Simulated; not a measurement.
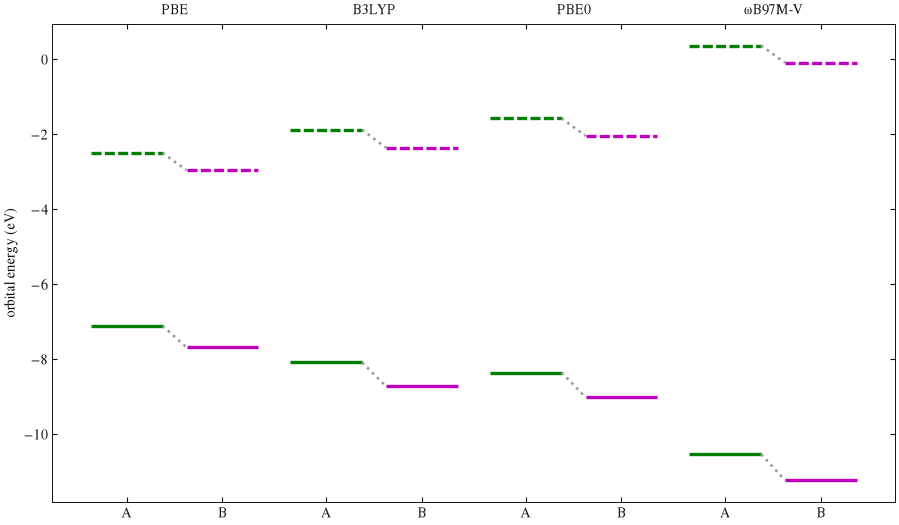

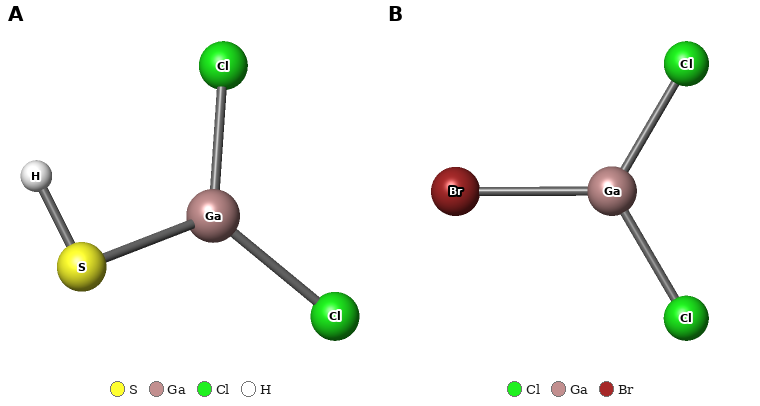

One change: A, GaHSCl₂ (SMILES [SH][Ga]([Cl])[Cl]), becomes B, GaBrCl₂ (SMILES [Cl][Ga]([Cl])[Br]). SH on Ga is replaced by Br. HOMO (solid) and LUMO (dashed) computed in def2-TZVPP at PBE0-D4/def2-TZVP geometries, both minima by their frequencies, gas phase. Empty levels above zero depend strongly on the basis.

Question: What does the change do to HOMO and LUMO?

Answer: PBE: the HOMO falls by 0.57 eV, the LUMO falls by 0.46 eV, and the separation goes from 4.61 to 4.72 eV. B3LYP: the HOMO falls by 0.63 eV, the LUMO falls by 0.48 eV, and the separation goes from 6.21 to 6.36 eV. PBE0: the HOMO falls by 0.66 eV, the LUMO falls by 0.47 eV, and the separation goes from 6.78 to 6.97 eV. ωB97M-V: the HOMO falls by 0.70 eV, the LUMO falls by 0.46 eV, and the separation goes from 10.90 to 11.14 eV.

Question: Do the functionals agree on the effect?

Answer: They agree on the direction for both levels; the HOMO shift lies between −0.70 and −0.57 eV and the LUMO shift between −0.48 and −0.46 eV, while the separations themselves differ by up to 6.4 eV between functionals.
